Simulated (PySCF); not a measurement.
C6H7FNSi (SMILES C=Cc1cccn1[SiH]F) (doublet)

Input

```
{"job": {"kind": "epr", "basis": "pcH-1"}, "charge": 0, "multiplicity": 2}
C      2.269420    -1.128534     1.061782
C      1.054406    -1.107825     0.521907
C      0.376125     0.061733     0.033062
C      0.800158     1.364574    -0.093984
C     -0.256311     2.101861    -0.664210
C     -1.287478     1.232179    -0.863791
N     -0.925237    -0.015579    -0.431408
Si    -1.934479    -1.432484    -0.545672
F     -2.153895    -1.973961     0.966828
H      2.718182    -2.044925     1.402228
H      2.851356    -0.231588     1.183214
H      0.493921    -2.032581     0.420234
H      1.761238     1.748427     0.184430
H     -0.253654     3.149400    -0.894688
H     -2.263623     1.407313    -1.271640
H     -3.257726    -1.089066    -1.019703
```

Command:

```sh
OMP_NUM_THREADS=1 python probes_run.py task.json out
```

Geometry: GFN2-xTB.

Method: PySCF, UKS B3LYP, pcH-1 on C F H N Si, non-relativistic, mean-field spin-orbit, GIAO.

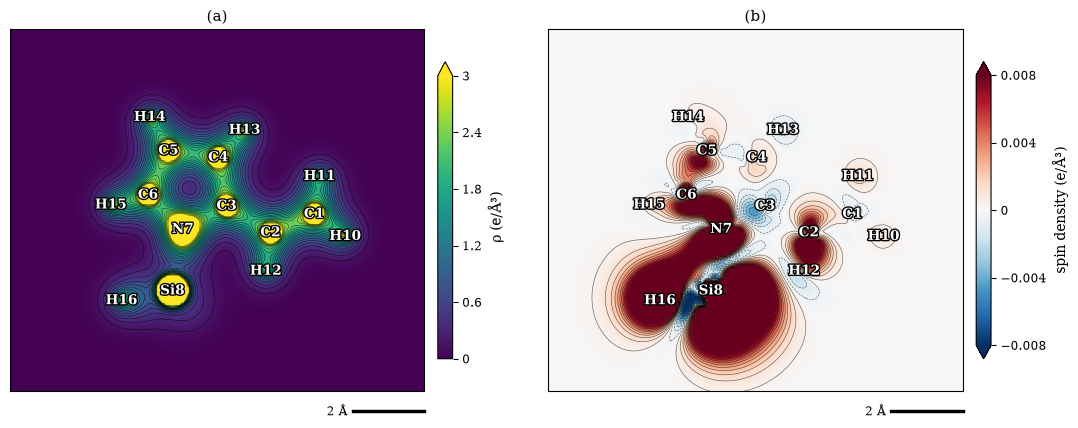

Figure 1. (a) electron density; (b) spin density (α minus β) on the plane of atoms C3, C4 and H13.

Interpret the plot.

Answer.
- Atoms in the plane: C, N, Si and H.
- C–C (1.33 Å): the density is about 2.3 e/Å³ at the midpoint.
- C–N (1.37 Å): ρ is about 2.2 e/Å³ halfway.
- Si–N (1.74 Å): the density is about 1.1 e/Å³ at the midpoint.
- C–H (1.07 Å): the density is about 2.1 e/Å³ at the midpoint.
- C–C (1.38 Å): ρ is about 2.2 e/Å³ halfway.
- The unpaired spin (1 electron) lies mostly on Si8 (about 0.7), H16 (about 0.1) and F9 (about 0.1), in electrons by Hirshfeld's partition.

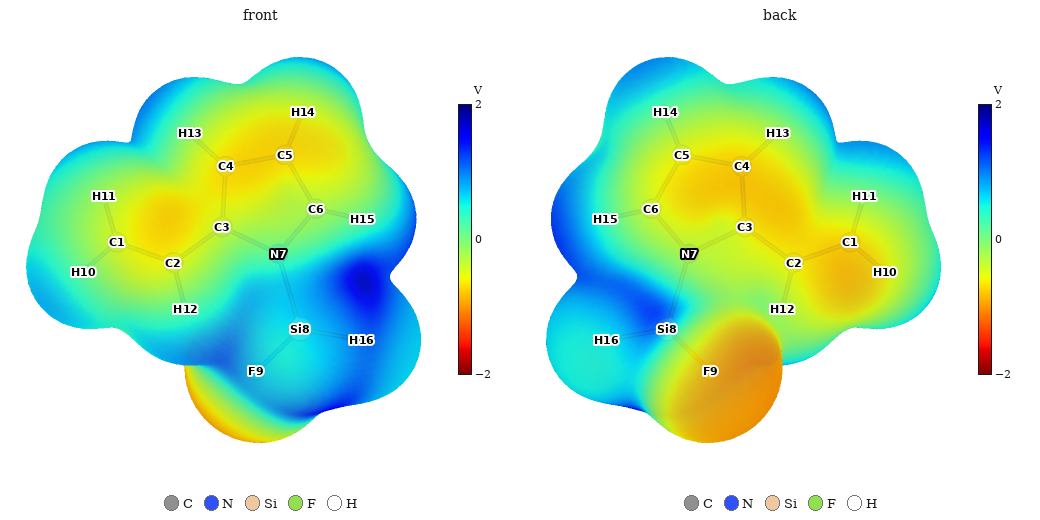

Figure 2. The molecular electrostatic potential painted on the density surface at 0.002 e/bohr³, seen from the front and from behind; red is negative and blue positive.

Describe the electrostatic potential map.

Answer. The most negative region (about −1.0 V) lies over F9, the most positive (about +1.6 V) over Si8.

Timing: the PySCF run behind this (16 atoms in its input) took 2.2 min (wall time) on one thread of Arm Neoverse V2, with a peak memory of 1.1 GiB. The host was shared with other jobs.
